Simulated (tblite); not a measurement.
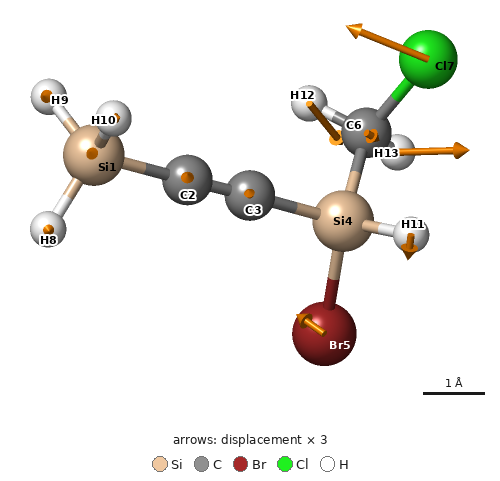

A relaxation of C$_{3}$H$_{6}$BrClSi$_{2}$. The starting structure is drawn; orange arrows show the displacements, 3 times their true length. The two geometries are superimposed by the best rigid fit.

The picture is a ball-and-stick view, seen at a tilt.

All numbers below come from tblite, GFN2-xTB geometry optimisation, gas phase. 

> What happened in the run?

The atom that moves furthest after the best rigid fit is Cl7 (0.50 Å). By element the largest moves are Cl 0.50 Å, H 0.48 Å, Br 0.22 Å, C 0.11 Å, Si 0.07 Å. Near-neighbour distances that change, for instance: Si4–H11 1.492 → 1.454 Å, Si4–C6 1.873 → 1.905 Å, Si4–Br5 2.209 → 2.236 Å, Si1–H10 1.490 → 1.464 Å. Among the angles between lasting bonds that change: Br5–Si4–C6 112.2° → 105.4°, Si4–C6–Cl7 112.8° → 108.9°, C3–Si4–C6 106.4° → 110.2°. Among other motions, groups turn about Si4–C6 by about 25°. After 85 geometry steps the energy has fallen by 11.4 kJ/mol.

The GFN2-xTB geometry optimisation behind this (13 atoms in its input) took 1.5 s of wall time on one thread of Arm Neoverse N1, with a peak memory of 0.18 GiB. The host was shared with other jobs.
